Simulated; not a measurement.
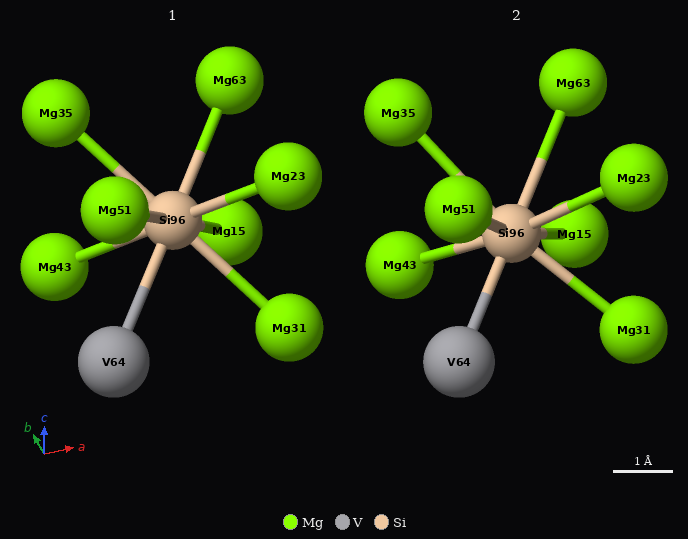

Two geometries of a defect cell of composition Mg63VSi32 (cell charge +1), drawn at one scale. One is the start of a relaxation, the other its converged end. The picture is a ball-and-stick view of the atoms within 4.2 Å of the atom that moves most (axes of the cell of the calculation (origin shifted)), seen from a free direction.

All numbers below come from DFT, PBEsol, PAW, plane waves. Settings: plane-wave cutoff 420 eV; k-point mesh 1 × 1 × 1; mesh shifted by (0.25, 0.25, 0.25); no spin polarisation; atoms relaxed in a fixed cell; force threshold 0.03 eV/Å; at most 80 steps.

Which one is relaxed?

Answer. Structure 2 is the relaxed one. Over 4 geometry steps the energy falls by 0.936 eV per cell of the calculation. The largest force component goes from 1.1 to 0.0085 eV/Å. The largest move is that of Si96, 0.25 Å along [−1 −1 −1]. Largest moves by element: Si 0.25 Å, Mg 0.07 Å, V 0.02 Å. The cell doesn't change. Near-neighbour distances that change, for instance: V64–Si96 2.753 → 2.497 Å, Mg63–Si96 2.718 → 2.925 Å, Mg23–Si96 2.708 → 2.852 Å, Mg35–Si96 2.730 → 2.854 Å.

Limits of the set-up: the cell is charged, on a uniform background, and energies carry no finite-size correction.

Cost: the PBEsol relaxation behind this (96 atoms in its input) took 6.4 s of wall time on one NVIDIA GB200 GPU, with 8 threads of Arm Neoverse V2. Command: `dft run in.yaml --threads 8 --pin off --max-ram 118750MiB --runs-dir r --events-out ev --progress --plain --backend cuda --devices 0, --max-vram 170GiB`. The host was shared, so the time is rough. The program was a development build.
